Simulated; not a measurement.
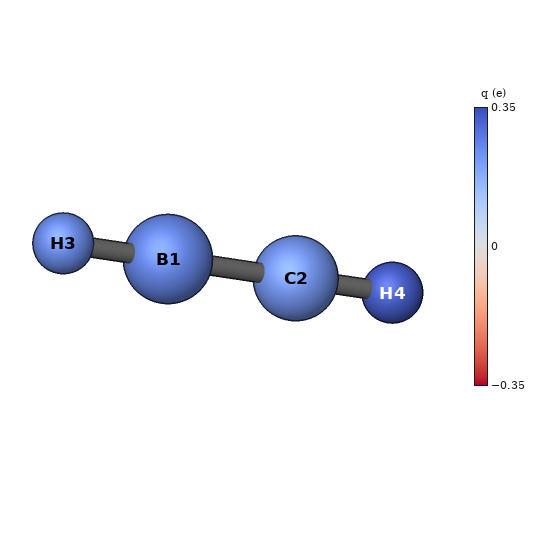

Atoms are coloured by their Mulliken charges. The species has charge +1 and is a spin singlet. The geometry was computed by an optimisation with PBE0-D4/def2-TZVP. No frequency run is at hand to confirm it as a minimum. Properties computed with RKS PBE0-D4/def2-TZVP.

List the Mulliken charges.

```json
{"atom": "B1", "value (e)": "0.24"}
{"atom": "C2", "value (e)": "0.21"}
{"atom": "H3", "value (e)": "0.23"}
{"atom": "H4", "value (e)": "0.31"}
```

Mulliken values depend strongly on the basis set and can even reverse the polarity of a bond.

The PBE0-D4/def2-TZVP run behind this (4 atoms in its input) took 18 s (wall time) on 2 threads of Arm Neoverse V1. The host was shared, so the time is rough. The program was a development build.
